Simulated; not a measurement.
BBrClH···H₂O

```csv
atom,x (Å),y (Å),z (Å)
B,0.1676,0.5294,-0.3861
O,0.0203,-0.2491,2.0900
H,-0.9561,-0.2527,2.1343
Cl,1.6117,-0.2969,-0.9034
H,-0.9363,0.0813,-0.5635
Br,0.2817,2.4602,0.1597
H,0.2328,0.7019,2.2738
```

Not at a stationary point (largest force 1.0 eV/Å).

These are results of RKS PBE/def2-SVP, not measurements.

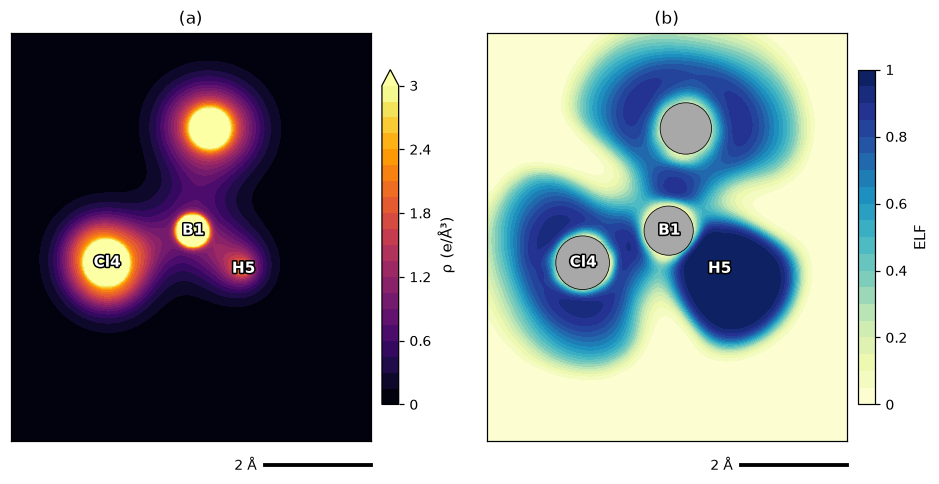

Figure 1. (a) electron density; (b) electron localisation function on the plane of atoms Cl4, B1 and H5. Grey discs cover the atomic cores in the ELF map.

Q: Read the bonding off the picture.

A:
- Atoms in the plane: B, Cl and H.
- B–Cl (1.74 Å): ρ is about 1.4 e/Å³ halfway; the ELF peaks at about 0.90 between the atoms (a shared but strongly polarised pair).
- B–H (1.20 Å): the density is about 1.2 e/Å³ at the midpoint; the ELF climbs to about 1 towards the hydrogen, as it does in any bond to H; an ordinary covalent bond to hydrogen.
- The ELF also peaks beside Cl4 and Br6, away from the bonds: lone-pair regions.

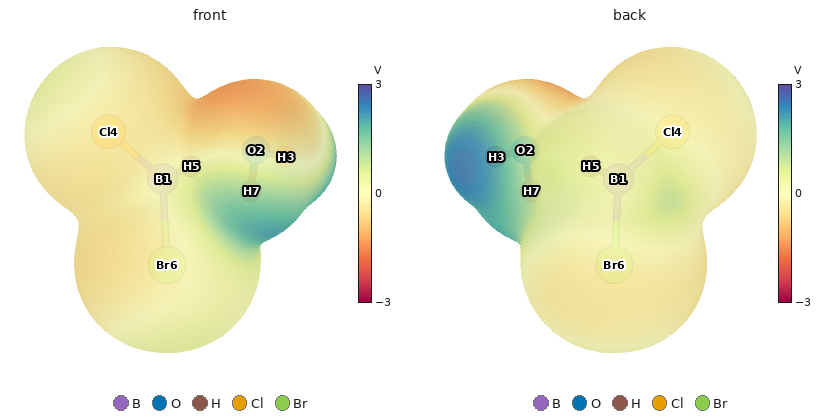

Figure 2. The electrostatic potential painted on the density surface at 0.002 e/bohr³, seen from the front and from behind; red is negative and blue positive.

Q: Where is the surface potential most negative and most positive?

A: The most negative region (about −1.3 V) lies over O2, the most positive (about +2.5 V) over H3. Cl4 shows a σ-hole: about +0.3 V at the tip opposite its bond, against about −0.3 V on its flanks. O2 is a likely acceptor of a hydrogen bond.

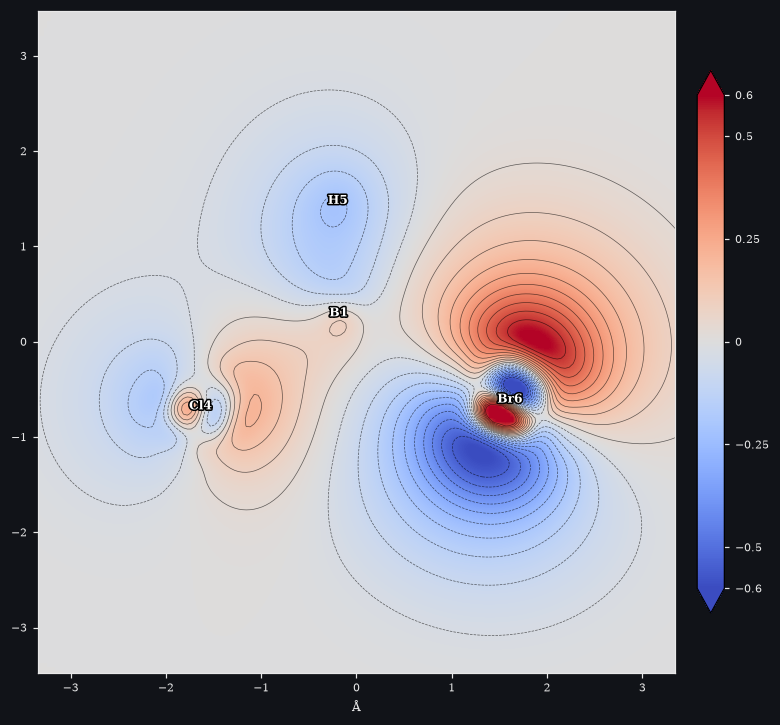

Figure 3. The HOMO on the plane of atoms Cl4, B1 and Br6 (values in Å⁻³ᐟ²; the overall sign is arbitrary).

Q: Where does this orbital lie, and at what energy?

A: Its weight (Hirshfeld) is mainly on Br6 (about 85 %); largely a lone pair of Br6. Its energy is −6.92 eV.

Timing: a run of the PBE/def2-SVP relaxation behind this (7 atoms in its input) took 16 s on 2 threads of Arm Neoverse V1, with a peak memory of 0.14 GiB. Launch command: `dft run input.yaml --threads 2 --pin off --max-ram 3072MiB --backend cpu --events-out ev --progress --plain --runs-dir out`. The host was shared, and the program was a development build.
